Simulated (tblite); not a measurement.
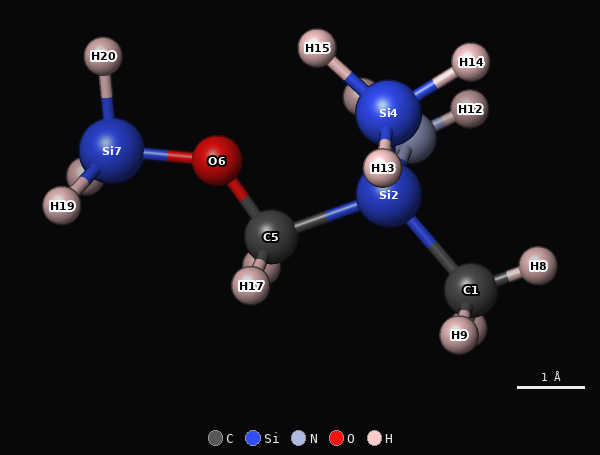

**Figure 1.** The input geometry (ball-and-stick view, seen at a tilt; atoms are numbered from 1 in the order of the input).

## Frequency calculation of C2H13NOSi3

The run: frequency calculation of C2H13NOSi3. Method and program: GFN2-xTB harmonic vibrations, gas phase (tblite 0.8.0).

It belongs to a series of runs on one base structure; here: O inserted into a C-Si bond.

Input
```
{"job": {"kind": "ir", "xc": "GFN2-xTB", "basis": "xTB"}, "charge": 0, "multiplicity": 1}
C     -2.253214    -1.462873     0.526111
Si    -0.814243    -0.211249     0.526876
N     -0.116760    -0.325956     2.111832
Si    -1.417687     1.908883    -0.214348
C      0.615327    -0.823456    -0.589954
O      1.559524     0.232424    -0.577830
Si     3.024074     0.305978    -1.257598
H     -3.037315    -1.141195     1.203763
H     -2.697386    -1.559129    -0.459749
H     -1.929494    -2.449372     0.843751
H      0.823914     0.017191     2.230582
H     -0.671044    -0.080657     2.917166
H     -2.166264     1.894447    -1.478672
H     -2.300244     2.581977     0.752756
H     -0.289178     2.822456    -0.412509
H      1.087421    -1.738640    -0.224218
H      0.300594    -1.013153    -1.619989
H      3.903908    -0.752985    -0.749278
H      2.955714     0.170935    -2.716680
H      3.417204     1.635052    -0.815046
```

The first line tells a small driver script what to run in tblite; the rest is the geometry in Å.

Run as:
```bash
OMP_NUM_THREADS=1 python <driver script> task.json out
```

Output
```
mode    cm-1     km/mol
  1     -29.8      0.08
  2      24.9      0.18
  3      41.3      1.13
  4      66.1      0.30
  5     105.5      0.12
  6     118.4      2.24
  7     130.1      4.14
  8     156.3      0.54
  9     169.8      2.88
 10     196.0     10.55
 11     214.8     12.65
 12     228.8      5.19
 13     269.2     43.35
 14     426.8      2.96
 15     435.7     17.88
 16     443.4     20.94
 17     544.9    214.40
 18     594.8     81.21
 19     619.0     84.91
 20     692.4     19.69
 21     723.8     14.33
 22     738.5     40.27
 23     751.4    164.64
 24     776.9    335.42
 25     780.9    157.71
 26     792.2    190.78
 27     806.6     89.35
 28     810.4    167.57
 29     818.7     93.96
 30     820.5    310.58
 31     838.7    483.28
 32     849.1     15.86
 33     888.9    201.06
 34    1120.1    193.66
 35    1199.3     20.63
 36    1280.0      6.50
 37    1371.3      9.40
 38    1479.8      1.56
 39    1487.1      1.36
 40    1496.2      2.37
 41    1514.7     48.18
 42    2180.9    380.90
 43    2201.7    120.52
 44    2205.4    589.38
 45    2237.1    247.87
 46    2241.2    224.66
 47    2333.8    260.45
 48    2909.3     66.10
 49    2932.5     45.01
 50    3039.6     23.13
 51    3043.8     35.55
 52    3050.6     26.48
 53    3460.5      5.25
 54    3495.3      1.00
```

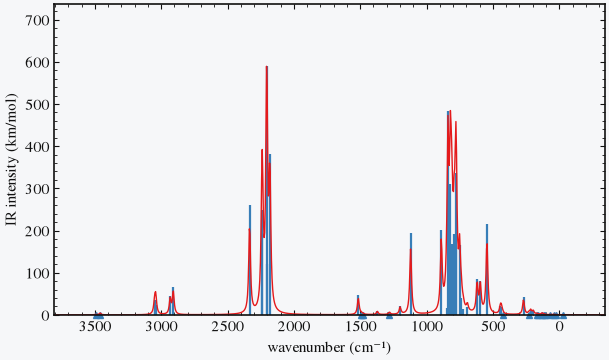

**Figure 2.** Harmonic infrared spectrum, unscaled: sticks (degenerate modes added up, dark ones marked on the axis) with a Lorentzian envelope of 16 cm⁻¹ full width, scaled to the tallest stick; imaginary modes are drawn at negative wavenumbers. 54 modes from 30i to 3495 cm⁻¹, 1 imaginary beyond 8i (30i cm⁻¹): not a clean minimum; so soft a mode can be a shallow saddle, an incomplete relaxation or noise of the force constants. The strongest line is at 2205 cm⁻¹ (589 km/mol).

Key numbers

- outcome: converged
- total energy: −629.4394 eV
- zero-point energy: 88.8550 kcal/mol
- hardware: 1 CPU thread, shared host
- wall time: 1 s
- peak memory: 0.18 GiB

Hardware used: one thread of Arm Neoverse V1. The machine was shared with other jobs.
